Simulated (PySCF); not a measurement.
**Atomic calculation for Kr⁺**

Kr⁺, configuration 1s2 2s2 2p6 3s2 3p6 3d10 4s1 4p6, multiplicity 2. Computed at this level: unrestricted PBE, ANO-RCC-VTZP, spin-free X2C-1e, Gaussian nucleus (PySCF).

**Input**
```python
from pyscf import gto, scf, dft, mp, cc
import basis_set_exchange as bse
mol = gto.M(atom="Kr 0 0 0", charge=1, spin=1, symmetry="D2h",
            basis=gto.basis.parse(bse.get_basis("ANO-RCC-VTZP", elements=["Kr"], fmt="nwchem")),
            nucmod="G")
mf = dft.UKS(mol, xc="PBE").sfx2c1e()
mf.irrep_nelec = {'Ag': (6, 5), 'B1g': (1, 1), 'B2g': (1, 1), 'B3g': (1, 1), 'B1u': (3, 3), 'B2u': (3, 3), 'B3u': (3, 3)}
mf.kernel()
```

The script is an equivalent of what the driver set up; the driver started from orbitals of its own, so the log can be shorter than this script's would be, and it computed the properties (radii, ⟨L²⟩, response) afterwards. It held the occupations shell by shell, which the script's counts by irreducible representation don't always enforce.

**Output (extracts)**
```
damping factor = 0
level_shift factor = 0
DIIS = <class 'pyscf.scf.diis.CDIIS'>
diis_start_cycle = 1
diis_space = 10
diis_damp = 0
SCF conv_tol = 1e-09
SCF conv_tol_grad = None
number electrons alpha = 18  beta = 17
XC functionals = PBE
    J. P. Perdew, K. Burke, and M. Ernzerhof.,  Phys. Rev. Lett. 77, 3865 (1996)
    J. P. Perdew, K. Burke, and M. Ernzerhof.,  Phys. Rev. Lett. 78, 1396 (1997)
    J. P. Perdew, K. Burke, and M. Ernzerhof.,  Phys. Rev. Lett. 77, 3865 (1996)
    J. P. Perdew, K. Burke, and M. Ernzerhof.,  Phys. Rev. Lett. 78, 1396 (1997)
cycle= 1 E= -2788.61659501042  delta_E= -0.0117  |g|= 0.0798  |ddm|= 0.116
cycle= 2 E= -2788.61735845711  delta_E= -0.000763  |g|= 0.0355  |ddm|= 0.0303
cycle= 3 E= -2788.61750535646  delta_E= -0.000147  |g|= 0.00389  |ddm|= 0.00708
cycle= 4 E= -2788.61751008277  delta_E= -4.73e-06  |g|= 0.000265  |ddm|= 0.00249
cycle= 5 E= -2788.61751011679  delta_E= -3.4e-08  |g|= 3.89e-06  |ddm|= 0.000238
cycle= 6 E= -2788.61751011679  delta_E= -5e-12  |g|= 6.41e-08  |ddm|= 3.51e-06
converged SCF energy = -2788.61751011679  <S^2> = 0.75117618  2S+1 = 2.0011758
```

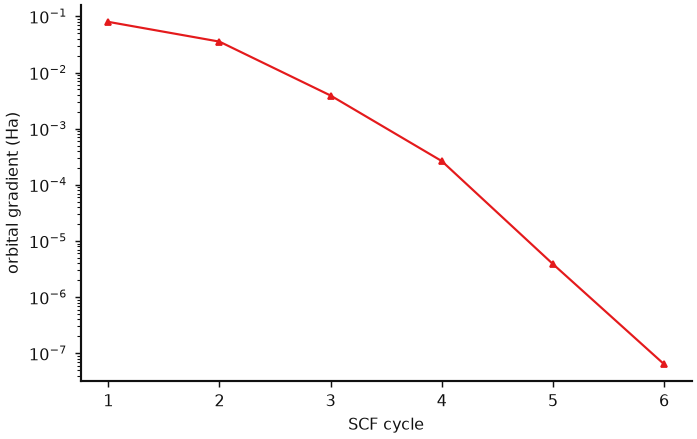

Figure 1. Convergence: orbital gradient against the SCF cycle. The residual falls at every step. It goes from 0.080 to 6.4×10⁻⁸ in 6 steps.

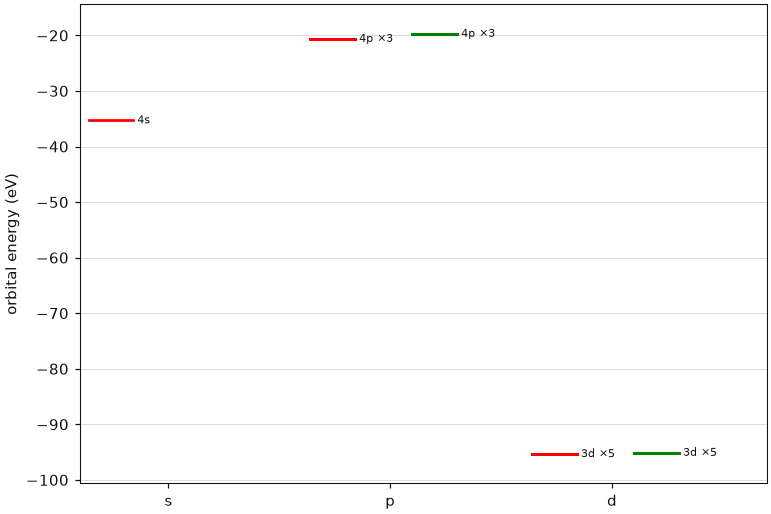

Figure 2. Orbital energies of the mean field, from the top down to −95.3 eV, by angular momentum, α spin at the left of each column and β at the right; ×n counts the orbitals under one label. Empty levels that the record names by l alone aren't drawn. The highest filled orbital is 4p β at −19.7 eV, the lowest empty one s β at −34.2 eV.

**Key numbers**

| quantity | value |
| --- | --- |
| outcome | converged |
| total energy | −2788.6175 hartree |
| ⟨S²⟩ | 0.751 |
| SCF iterations | 6 |
| hardware | 1 CPU thread, shared host |
| CPU time | 0.62 s (integrals apart) |

**Remarks**

The driver held the occupations shell by shell, and empty s levels lie below the filled 4p. This is not the ground configuration of the species.
